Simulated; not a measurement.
# Lattice dynamics of TiO2 monolayer (2H), part 2 of 2

Wanted: vibrations and spectra of TiO2 monolayer (2H); the cell is already relaxed. After the zone centre comes a 6×6×1 q mesh on a 12×12×1 k mesh.

DFT PBE, scalar-relativistic, plane waves, PAW.

So far. Step 2 (Linear response at the zone centre): Before it was imposed, the acoustic sum rule was missed by 1.4e-4 eV/Å² and the charge sum rule by 2.5e-5 e. Small misses are needed for a sound result but don't prove that mesh and cutoff are converged. The lowest optical mode is imaginary, 300.6i cm⁻¹, so the energy falls along it.

**3. Response at finite wavevector**

Stability and thermal properties need the whole zone. Linear response on a 6×6×1 q mesh gives force constants as far as a supercell of that size would, and the tensors from the zone-centre run are typed in so that the long-range dipole term is interpolated apart.

File input.yaml:

```yaml
crystal:
  lattice:
    - [2.8820051933, 0.0, 0.0]
    - [-1.4410025967, 2.4958897113, 0.0]
    - [0.0, 0.0, 28.7]
  atoms:
    - { symbol: Ti, position: [0.3333333333, 0.6666666667, 0.3484320557] }
    - { symbol: O, position: [0.6666666667, 0.3333333333, 0.3876845417] }
    - { symbol: O, position: [0.6666666667, 0.3333333333, 0.3091795698] }
  periodic: [true, true, false]
kpoints:
  mp_grid: { grid: [12, 12, 1] }
hamiltonian:
  xc: pbe
scf:
  occupations: { method: fixed }
output:
  eigenvalues: true
phonons:
  method: dfpt
  qmesh: [6, 6, 1]
  temperatures: { t_max: 1000, t_step: 50 }
  qpath:
    path:
      - [0.0, 0.0, 0.0]
      - [0.5, 0.0, 0.0]
      - [0.33333333, 0.33333333, 0.0]
      - [0.0, 0.0, 0.0]
    npoints: 10
  isolated: true
  non_analytic_term:
    high_frequency_dielectric_tensor: [[1.9722, 0.0, 0.0], [0.0, 1.9722, 0.0], [0.0, 0.0, 1.1176]]
    born_effective_charges:
      - { species: Ti, tensor: [[4.9124, 0.0, 0.0], [0.0, 4.9124, 0.0], [0.0, 0.0, 0.6271]] }
      - { species: O, tensor: [[-2.4562, 0.0, 0.0], [0.0, -2.4562, 0.0], [0.0, 0.0, -0.3136]] }
      - { species: O, tensor: [[-2.4562, 0.0, 0.0], [0.0, -2.4562, 0.0], [0.0, 0.0, -0.3136]] }
    source: "zone-centre run at this cell"
```

Started as:

```console
dft run input.yaml --threads 8 --pin off --max-ram 14336MiB --backend cpu --events-out ev --progress --plain --runs-dir out
```

Numbers of over 12 decimals in the logs are rounded to 6 here.

Log:

```text
Warning: phonons: the dynamical matrix that this run interpolates holds no multipole term above the dipole-dipole one, and a site of this crystal is no centre of inversion, so its interpolated transverse optical and acoustic branches and sound speeds can stay off near Gamma, and the density of states and the thermodynamics with them. What a run solves at a wave vector of phonons.qpoints, Gamma apart, where the deck admits one, is free of this, and under fd what a larger phonons.supercell samples
[...]
Crystal: 3 atoms, lattice volume = 206.444 Å³
Basis set: ecut = 420 eV, 4055 PW (Γ), exchange–correlation on 40×40×384 points (8 copies of the dense FFT grid, shifted against one another)
Bands: 16, of which v1, the nominal top of the filled ones, is band 12 counted from 1 (11 counted from 0)
Symmetry: 12 space group operations
k-points: 19 of 144 (irreducible under 6 space group operations, time reversal used)
[...]
SCF iter   1: F=—  HF=-3636.968076 eV  |F-HF|=—  |Δ(HF+E_count)|=         —  Δρ=6.03e-3  dr2=4.46e-2  ethr=1.77e-3  ⟨swp⟩=6.9  Hψ=1910  notcnv=0  defer=24
[...]
SCF iter  13: F=-3636.956710 eV  HF=-3636.956710 eV  |F-HF|=2.50e-11  |Δ(HF+E_count)|=  6.37e-12  Δρ=4.79e-8  dr2=6.17e-12  ethr=1.00e-12  ⟨swp⟩=14.3  Hψ=2985  notcnv=0
SCF 1 converged in 13 iterations: F = -3636.956710 eV  dr2 = 6.17e-12
[...]
NSCF: frozen V_eff on 19 k-points
[...]
DFPT response loops at q = (0, 0, 0) (fractional): preconditioner auto → none (the input reference at scf.mixing.eps_inf says where Resta's filter doesn't serve); β = 0.50; Broyden in place of MSR1
[...]
SCF converged after 13 iterations
Free energy (F): -3636.956710 eV
[...]
Internal energy: -3636.956710 eV  (E = F + TS)
E sigma→0 (E₀):  -3636.956710 eV
Fermi energy:    -8.542223 eV
[...]
--- Band table (eV; the first three rows and the last of 19) ---
  k-point 0: bands = [... 8 lower, -11.4358, -10.1053, -10.1053, -8.7734, -5.3960, -4.3285, -4.3285, -4.2901]
  k-point 1: bands = [... 8 lower, -11.3505, -10.2772, -10.2103, -8.6855, -5.6234, -4.3864, -4.3227, -4.2089]
  k-point 2: bands = [... 8 lower, -11.1147, -10.6560, -10.4762, -8.5793, -6.1480, -4.4184, -4.4054, -4.0800]
  k-point 18: bands = [... 8 lower, -11.6520, -11.5360, -10.2479, -8.9477, -7.1766, -5.5715, -3.6424, -3.5689]
--- Phonons (Γ-DFPT): 6 representative perturbations + reference (Σ response iterations 33) ---
  ASR residual: 8.969e-5 → 0.000e0 eV/Å²; symmetrization residual: 6.086e-6 eV/Å²
[...]
ASR residual per site (eV/Å²): 4.97e-5 8.97e-5 4.78e-5
  Γ frequencies (cm⁻¹): -300.59 -300.59 0.00 0.00 0.00 404.46 404.46 602.86 717.76
--- Phonons (arbitrary-q DFPT): 7 irreducible q on the 6×6×1 mesh ---
  q = [0.0000, 0.0000, 0.0000] (star 1, of the zone-centre solve; hermiticity 4.75e-7, symmetrization 5.35e-11, taken by the last average 6.88e-8): -300.59 -300.59 0.00 0.00 0.00 404.46 404.46 602.86 717.76
  q = [0.0000, 0.1667, 0.0000] (star 6, 9 solved perturbations on 78 of 144 k-point pairs; hermiticity 3.85e-7, symmetrization 7.24e-11, taken by the last average 6.09e-8): -246.75 -244.98 65.10 111.47 214.13 389.09 540.90 627.19 714.30
[...]
q = [0.1667, 0.1667, 0.0000] (star 6, 6 solved perturbations in 666 linear systems a pass and spin channel, the states on 144 of 144 k-point pairs; hermiticity 1.47e-7, symmetrization 7.34e-11, taken by the last average 6.36e-8): -233.25 -108.81 200.10 221.51 321.47 377.76 478.29 614.91 711.32
[...]
sum rule: each row above includes the acoustic sum rule's correction from the zone centre's row sums; it moved no ω² by more than (1.23 cm⁻¹)²
  mesh force constants: q→R imaginary residual 4.79e-19; ASR residual 8.969e-5 → 0.000e0 eV/Å²; symmetrization residual 1.066e-14 eV/Å²
  interpolated dispersion: 31 rows × 9 modes
  density of states and harmonic sums: on the 30×30×1 q-mesh, interpolated from the force constants of a 6×6×1 supercell (with the dipole–dipole term of supplied tensors)
  largest difference from the sums on the solved wave vectors: F 1.38e-3 eV, S 5.99e-6 and C_V 4.53e-6 eV/K
  zero-point energy: 0.190241 eV/cell   skipped modes (ω ≤ 0): 131, of them read as no rigid motion or as one in doubt: 128 (1.388e0 modes/cell left out, lowest -300.59 cm⁻¹)   left out of the sums: 1.55e-1 of the cell's modes: C_V's classical limit lies that fraction below 3 k_B per atom; for a crystal, a wire or a layer, F and S can be off by more, and a phonons.interpolated_qmesh denser along its periods is the remedy for the sampling
```

The job ended after 3.5 min (8 threads of Arm Neoverse V1, shared host; peak memory 1.5 GiB; 25 min of CPU time).

This step gave:

```yaml
sum_rule_residual_before_enforcement: 8.97e-5 eV/Å²
lowest_frequency_on_the_path: -300.6 cm⁻¹
highest_frequency_on_the_path_or_at_a_solved_wavevector: 717.8 cm⁻¹
lowest_mode_on_the_q_mesh_acoustic_modes_at_gamma_apart: -300.6 cm⁻¹
```

Frequencies (cm⁻¹) solved at each irreducible wavevector; negative means imaginary. Frequencies by wavevector, by row:

```csv
q in reciprocal lattice units,star,mode 1,mode 2,mode 3,mode 4,mode 5,mode 6,mode 7,mode 8,mode 9
0 0 0,1,-300.6,-300.6,0,0,0,404.5,404.5,602.9,717.8
0 0.1667 0,6,-246.8,-245,65.1,111.5,214.1,389.1,540.9,627.2,714.3
0 0.3333 0,6,-233.9,26.6,204.9,242.2,356.9,397.8,459.3,604.1,711.8
0 -0.5 0,3,-259.7,178.9,249.7,315.3,335.2,423.5,514.5,544.4,710
0.1667 0.1667 0,6,-233.2,-108.8,200.1,221.5,321.5,377.8,478.3,614.9,711.3
0.1667 0.3333 0,12,-271.7,185.9,299.9,310.4,354.6,427.4,457.5,562.8,707.1
0.3333 0.3333 0,2,-296.3,230.2,334.7,336.8,414.6,443.4,447,512,702.8
```

Interpolated from a 6×6×1 q mesh, with the LO-TO term (at Γ the limit along the path; where Γ stands inside the path, tables give the limit on arrival). The phonon branches at the labelled points (cm⁻¹):

| point | branch 1 | branch 2 | branch 3 | branch 4 | branch 5 | branch 6 | branch 7 | branch 8 | branch 9 |
| --- | --- | --- | --- | --- | --- | --- | --- | --- | --- |
| Γ | -301 | -301 | 0 | 0 | 0 | 404 | 404 | 603 | 718 |
| M | -260 | 179 | 250 | 315 | 335 | 424 | 514 | 544 | 710 |
| K | -296 | 230 | 335 | 337 | 415 | 443 | 447 | 512 | 703 |
| Γ | -301 | -301 | 0 | 0 | 0 | 404 | 404 | 603 | 718 |

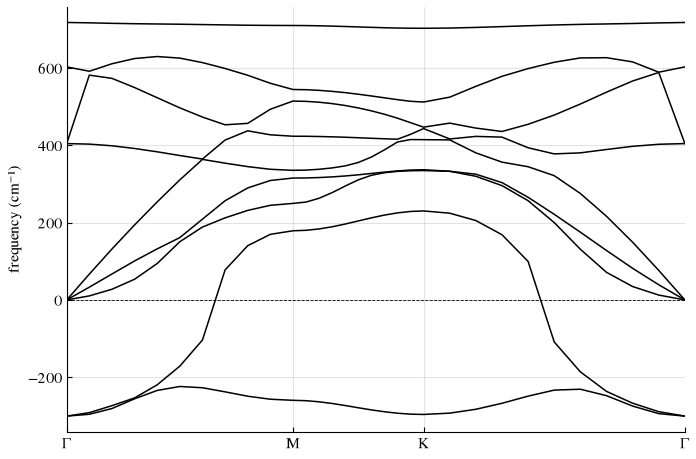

Phonon branches along the path.

The phonon density of states has structure finer than the step of the table below, so its rows give means over 50 cm⁻¹, whole bins alone (the curve runs from -305 to 715 cm⁻¹). Peaks (cm⁻¹: height): -235.0: 0.0183, 355.0: 0.0238, 375.0: 0.0180, 425.0: 0.0297, 625.0: 0.0202.

Tetrahedra on a 30×30×1 mesh, mean over bins of 10 cm-1. Interpolated from a 6×6×1 q mesh. The phonon density of states by wavenumber; means over each step:

| wavenumber (cm⁻¹) | phonon density of states (1/cm⁻¹/cell) |
| --- | --- |
| -250 | 0.0164 |
| -200 | 0.00281 |
| -150 | 0.00146 |
| -100 | 0.00102 |
| -50 | 6.1e-4 |
| 0 | 0.00130 |
| 50 | 0.00333 |
| 100 | 0.00483 |
| 150 | 0.00828 |
| 200 | 0.0120 |
| 250 | 0.0104 |
| 300 | 0.0145 |
| 350 | 0.0178 |
| 400 | 0.0149 |
| 450 | 0.0154 |
| 500 | 0.00788 |
| 550 | 0.00911 |
| 600 | 0.0108 |
| 650 | 0.00208 |

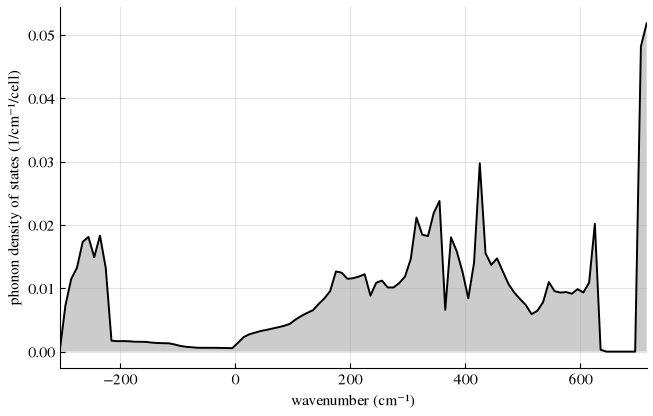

Phonon density of states against wavenumber.

The partial phonon density of states has structure finer than the step of the table below, so its rows give means over 50 cm⁻¹, whole bins alone (the curve runs from -311 to 749 cm⁻¹). Peaks (cm⁻¹: height): O -237.3: 0.00741, 322.7: 0.0170, 422.7: 0.0186, 709.3: 0.0443; Ti -257.3: 0.0118, 216.0: 0.00353, 349.3: 0.0164, 462.7: 0.00524, 569.3: 0.00413, 709.3: 0.00313.

Phonopy on the run's constants, 21x21x1 mesh, Gaussian sigma 7.6 cm-1. Interpolated from a 6×6×1 q mesh. Table of partial phonon density of states by wavenumber; means over each step; values in 1/cm⁻¹/cell:

```
wavenumber (cm⁻¹)        O       Ti
             -250  0.00567  0.00999
             -200  0.00211   9.8e-4
             -150  0.00142   4.4e-5
             -100  0.00146   5.2e-5
              -50   2.1e-4   2.0e-6
                0   5.2e-4   5.8e-4
               50  0.00219  0.00144
              100  0.00297  0.00165
              150  0.00637  0.00194
              200  0.00929  0.00273
              250  0.00769  0.00276
              300   0.0123  0.00210
              350  0.00804   0.0104
              400  0.00876  0.00597
              450   0.0107  0.00426
              500  0.00465  0.00376
              550  0.00770  0.00271
              600  0.00476  0.00266
              650  0.00234  0.00133
              700   0.0177  0.00122
```

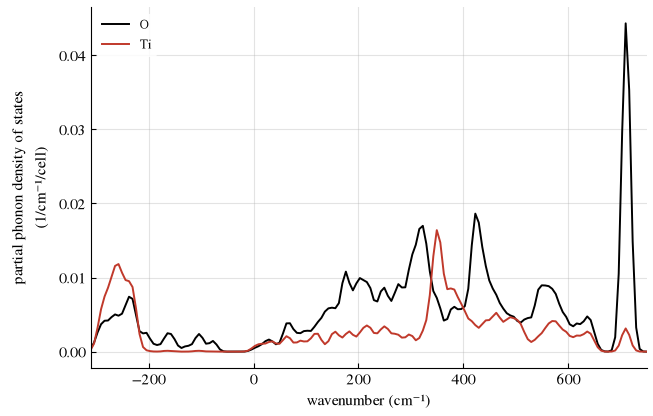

Partial phonon density of states against wavenumber.

Symmetry leaves 7 wavevectors to solve. The lowest mode among them, the acoustic zeros apart, lies at Γ and is imaginary, 300.6i cm⁻¹, so the energy falls along it.

**4. Isotope substitution, element O, natural mass 15.999 amu**

An isotope changes the mass and not the force constants, so no new electronic calculation is needed; the shifts show which modes move this element.

The same force constants with the mass of O changed from 15.999 to 17.999 u (phonopy, no LO-TO term). Both lists are sorted by frequency; levels can cross, so a row need not hold one and the same mode. Modes under 3 cm⁻¹ are left out. Isotope shifts, by row:

```csv
q,rank,natural mass (cm⁻¹),changed mass (cm⁻¹)
0 0 0,1,-300.6,-283.4
0 0 0,2,-300.6,-283.4
0 0 0,6,404.5,390.8
0 0 0,7,404.5,390.8
0 0 0,8,602.9,582.4
0 0 0,9,717.8,676.7
0 0.1667 0,1,-246.8,-235.5
0 0.1667 0,2,-245,-231
0 0.1667 0,3,65.1,63.1
0 0.1667 0,4,111.5,108.5
0 0.1667 0,5,214.1,208.8
0 0.1667 0,6,389.1,376.8
0 0.1667 0,7,540.9,519.6
0 0.1667 0,8,627.2,605.5
0 0.1667 0,9,714.3,674.5
0 0.3333 0,1,-233.9,-231.5
0 0.3333 0,2,26.54,25.02
0 0.3333 0,3,204.9,197.8
0 0.3333 0,4,242.2,229.2
0 0.3333 0,5,356.9,348.5
0 0.3333 0,6,397.8,387.1
0 0.3333 0,7,459.3,436
0 0.3333 0,8,604.1,582
0 0.3333 0,9,711.8,674.8
0 -0.5 0,1,-259.7,-258.9
0 -0.5 0,2,178.9,168.7
0 -0.5 0,3,249.7,238.5
0 -0.5 0,4,315.3,297.6
0 -0.5 0,5,335.2,330.9
0 -0.5 0,6,423.5,399.9
0 -0.5 0,7,514.5,505
0 -0.5 0,8,544.4,519.5
0 -0.5 0,9,710,673.8
```

A mode of this element alone would shift by -5.72 %. The highest zone-centre frequency without the field goes from 717.8 to 676.7 cm⁻¹ (-5.7 %).

**5. Isotope substitution, element Ti, natural mass 47.867 amu**

The same for Ti, from 47.87 to 49.94 u.

The same force constants with the mass of Ti changed from 47.867 to 49.945 u (phonopy, no LO-TO term). Both lists are sorted by frequency; levels can cross, so a row need not hold one and the same mode. Modes under 3 cm⁻¹ are left out. Isotope shifts, by row:

```
         q  rank  natural mass (cm⁻¹)  changed mass (cm⁻¹)
     0 0 0     1               -300.6               -300.6
     0 0 0     2               -300.6               -300.6
     0 0 0     6                404.5                401.1
     0 0 0     7                404.5                401.1
     0 0 0     8                602.9                597.8
     0 0 0     9                717.8                717.8
0 0.1667 0     1               -246.8               -245.7
0 0.1667 0     2                 -245                 -245
0 0.1667 0     3                 65.1                64.43
0 0.1667 0     4                111.5                110.1
0 0.1667 0     5                214.1                211.4
0 0.1667 0     6                389.1                385.5
0 0.1667 0     7                540.9                537.4
0 0.1667 0     8                627.2                622.1
0 0.1667 0     9                714.3                  714
0 0.3333 0     1               -233.9               -229.9
0 0.3333 0     2                26.54                26.54
0 0.3333 0     3                204.9                202.9
0 0.3333 0     4                242.2                241.9
0 0.3333 0     5                356.9                352.8
0 0.3333 0     6                397.8                392.9
0 0.3333 0     7                459.3                458.2
0 0.3333 0     8                604.1                599.7
0 0.3333 0     9                711.8                710.7
  0 -0.5 0     1               -259.7               -254.5
  0 -0.5 0     2                178.9                178.9
  0 -0.5 0     3                249.7                248.3
  0 -0.5 0     4                315.3                315.1
  0 -0.5 0     5                335.2                330.1
  0 -0.5 0     6                423.5                423.3
  0 -0.5 0     7                514.5                505.1
  0 -0.5 0     8                544.4                543.9
  0 -0.5 0     9                  710                708.6
```

A mode of this element alone would shift by -2.10 %. The highest zone-centre frequency without the field goes from 717.8 to 717.8 cm⁻¹ (+0.0 %).

**6. What came out**

```json
{
  "space group (within 0.01 Å)": "P-6m2",
  "area per atom": "2.40 Å²",
  "gap on the k-mesh": "1.22 eV",
  "highest optical mode at the zone centre (no LO-TO term)": "718 cm⁻¹",
  "lowest optical zone-centre mode": "-301 cm⁻¹",
  "largest Born charge (third of the trace)": "3.48 e",
  "lowest mode on the q mesh (acoustic modes at Γ apart)": "-301 cm⁻¹",
  "highest frequency on the path or at a solved wavevector": "718 cm⁻¹",
  "imaginary modes on the 6×6×1 q mesh": "yes"
}
```

What this shows: Modes are clearly imaginary (beyond 10i cm⁻¹) at 7 of the 7 irreducible wavevectors, most at Γ (300.6i cm⁻¹), so this structure is not a minimum of the energy. Without the field, the optical modes at Γ span -301 to 718 cm⁻¹ (negative means imaginary). The highest mode in this list at Γ, 717.8 cm⁻¹, is mostly motion of O (100 % of the kinetic energy). Among the real modes, the strongest infrared line is at 404 cm⁻¹. Averaged over orientations, the strongest Raman line at 532 nm and 300 K is at 404 cm⁻¹. The tensors are the static, non-resonant ones, while 532 nm light (2.33 eV) lies above the computed gap. In a sheet or slab the interpolated bending branch near Γ is rough, since the rotational sum rule isn't imposed. Dielectric tensors refer to the cell with its vacuum. The starting cell was built on a prototype and not taken from a measurement. These are harmonic frequencies at zero temperature: anharmonic shifts, linewidths and thermal expansion are left out.

[Logs are printed without paths, hosts, clocks, repeated set-up lines and the standing remarks that a program may print on its own settings, such as how far it seeks lower states.]

[Hosts, paths, dates, database ids (printed as entryN), source tags and the programs' standing remarks are cut or masked in the printed files.]
